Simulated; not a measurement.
# Layer-resolved density of states of P/Nb(110)

The density of states of P/Nb(110), projected onto the atoms of each layer (PBE, 6 × 6 k-points in the plane). Symbols along the top name the layers, the dashed line is the Fermi level. The brightest or darkest 1 % of values share one colour.

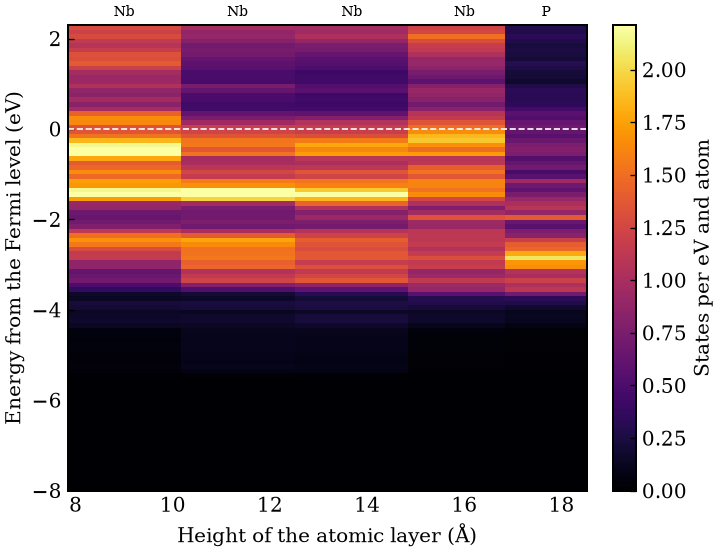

The filled P states in this window gather around −2.8 eV: 50 % of them lie within 0.75 eV of it. Within 1 eV of the Fermi level the Nb layer at 9.0 Å has the most states, 1.50 per eV and atom, and the P layer at 17.7 Å (one atom a cell, where full layers have four) the fewest, 0.55. There is one P atom to 30.8 Å² of surface. P sits on the upper face alone, in hollows; whether it would rather sit elsewhere isn't told here. The lower face is bare. Only some of the empty bands were computed, so the map stops below the last of them and may lack states near its top.

Measured cost: 6.3 min on 4 threads of Arm Neoverse V1, shared host (relaxation of atoms and DOS, PBE, Nb16P, 17 atoms, k-mesh 6×6×1, cutoff 420 eV).
